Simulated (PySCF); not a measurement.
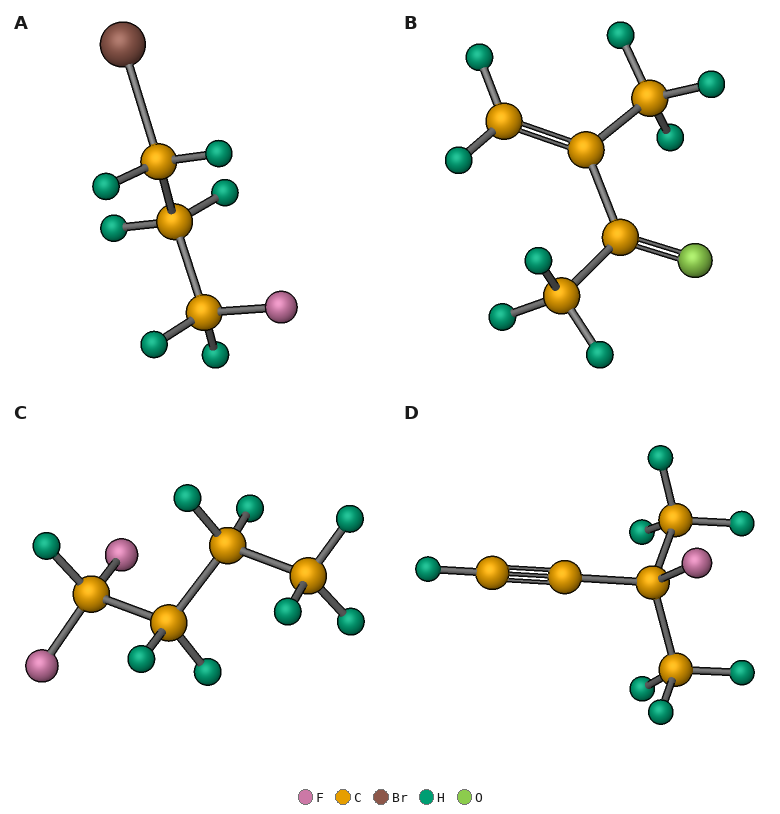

Simulated data, not a measurement (program: PySCF).

```xyz
14
charge 0, multiplicity 1
C     1.8900    0.3875   -0.2264
C     0.4570    0.6303    0.2177
C    -0.4073   -0.6193    0.1376
C    -1.8448   -0.3745    0.5096
F    -2.4040    0.5216   -0.3409
F    -2.5550   -1.5223    0.4147
H     2.4906    1.3069   -0.1640
H     2.3816   -0.3754    0.3981
H     1.9291    0.0343   -1.2690
H    -0.0012    1.4176   -0.4027
H     0.4488    1.0154    1.2528
H    -0.0188   -1.4085    0.8022
H    -0.4038   -1.0324   -0.8853
H    -1.9671    0.0185    1.5361
```

### Which picture belongs to the input above?

C. The file holds C4H8F2, `CCCC(F)F`.

Run times: 4 timed runs behind this (inputs of 11 to 14 atoms) needed 14 to 74 s of wall time each, on one thread (processor not recorded).
